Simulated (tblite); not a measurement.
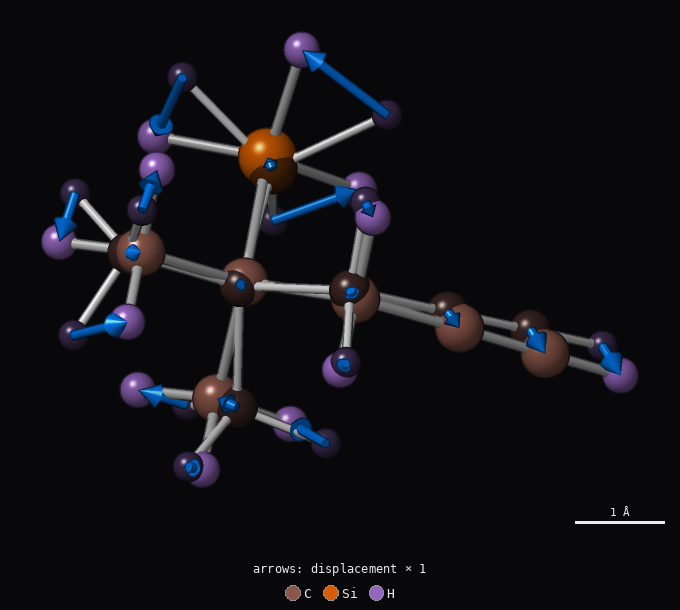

This is a relaxation of C6H12Si. The starting structure is drawn faded, the final one solid; blue arrows show the displacements, at their true length. The two geometries are superimposed by the best rigid fit.

The picture is a ball-and-stick view, seen at a tilt.

Level of theory: GFN2-xTB geometry optimisation, gas phase in tblite 0.8.0. 

What happened in the run?

Answer. After 156 geometry steps the energy has fallen by 18.8 kcal/mol. The largest move after the best rigid fit is that of an H atom, 1.26 Å. Largest moves by element: H 1.26 Å, C 0.36 Å, Si 0.16 Å. Some distances before and after: C–Si 2.836 → 3.208 Å, C–Si 1.876 → 1.918 Å, C–H 1.128 → 1.091 Å, C–C 1.479 → 1.447 Å. Bond angles that change, for instance: C–C–C 103.5° → 112.9°, C–C–C 114.2° → 107.9°, H–C–H 113.8° → 108.5°. Among other motions, groups turn about C–Si by about 60°, C–C by about 45°, C–C by about 20°.

The GFN2-xTB geometry optimisation behind this (19 atoms in its input) took 1.1 s of wall time on one thread of Arm Neoverse V1, with a peak memory of 0.18 GiB. The host was shared with other jobs, which can slow a run.
